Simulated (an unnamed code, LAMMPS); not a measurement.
The intrinsic-atomic-orbital charge (valence less population) computed for Zn40S29Se11 with crystalline order left by the classical run.

Level of theory: Kohn-Sham DFT, LDA, PAW (set soft_2), plane waves, in the unnamed code. Settings: cutoff 420 eV, 1×1×1 k-mesh, Gaussian occupations, smearing width 0.05 eV. One k-point samples the zone, so gaps and level spacings can miss the band edges. The mean temperature of 220 K lies well off the 300 K of the input, so the thermostat hasn't yet brought the run to equilibrium.

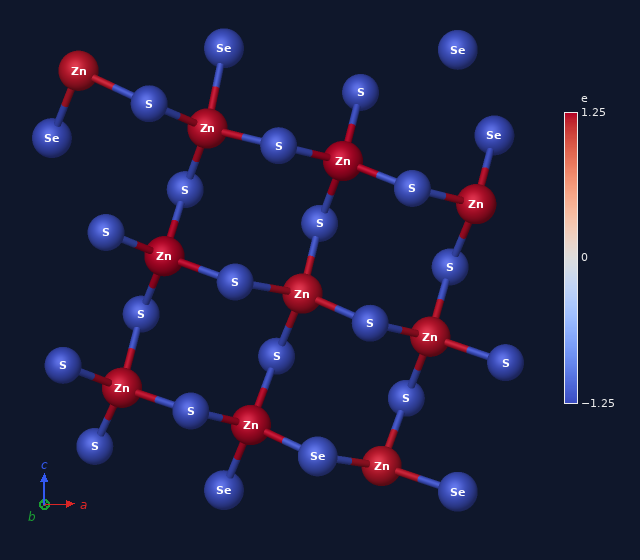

Atoms coloured by intrinsic-atomic-orbital charge (valence less population). Drawn is a slice 5 Å thick, seen along the normal of the ac plane. Bonds to atoms that aren't drawn are left out.

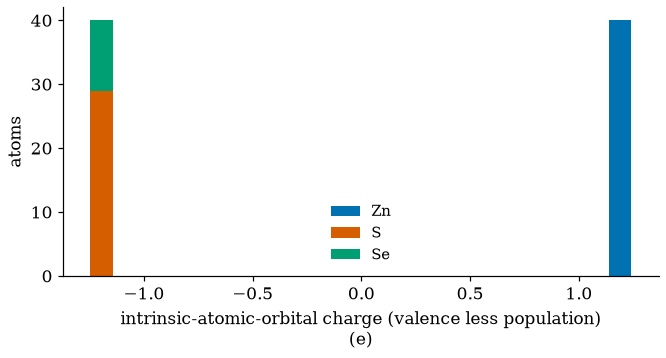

Intrinsic-atomic-orbital charge (valence less population) as a stacked histogram.

What are the main numbers here, and why do they look so?

Electrons move towards the most electronegative element, S, which turns negative. Of the intrinsic-atomic-orbital charge (valence less population) by atom, the largest in size is -1.25 e, on S62; means by element: Zn 1.22, S -1.22, Se -1.22.

Intrinsic-atomic-orbital charge (valence less population) by element, in e:

```tsv
element	atoms	mean	spread (r.m.s.)	least	largest
Zn	40	1.22	0.01	1.16	1.24
S	29	-1.22	0.01	-1.25	-1.19
Se	11	-1.22	0.01	-1.24	-1.19
```

The atoms farthest from the mean of their element:

```tsv
atom	x, y, z (Å)	intrinsic-atomic-orbital charge (valence less population) (e)
Zn16	9.27, 0.22, 0.84	1.16
S62	3.57, 1.50, 8.24	-1.25
S51	0.18, 1.53, 9.62	-1.19
S54	9.68, 1.63, 2.73	-1.19
Se73	0.17, 7.43, 9.53	-1.24
Zn24	7.84, 5.77, 9.01	1.24
S41	2.48, 10.36, 10.60	-1.19
Se77	8.38, 1.48, 10.78	-1.19
```

Wall times in the study that this comes from, which may hold more runs than are used here (Zn40Se11S29, 80 atoms), on shared hosts:

| program | run | level | k-mesh | cutoff | hardware | wall time |
| --- | --- | --- | --- | --- | --- | --- |
| unnamed code | dynamics of 58 steps | LDA | 1×1×1 | 420 eV | 4 threads of Arm Neoverse V2 | 12 min |
| unnamed code | SCF and DOS | LDA | 1×1×1 | 420 eV | 4 threads of Arm Neoverse V2 | 35 s |

[Logs are printed without paths, hosts, clocks, repeated set-up lines and the standing remarks that a program may print on its own settings, such as how far it seeks lower states.]

[Hosts, paths, dates, database ids (printed as entryN), source tags and the programs' standing remarks are cut or masked in the printed files.]
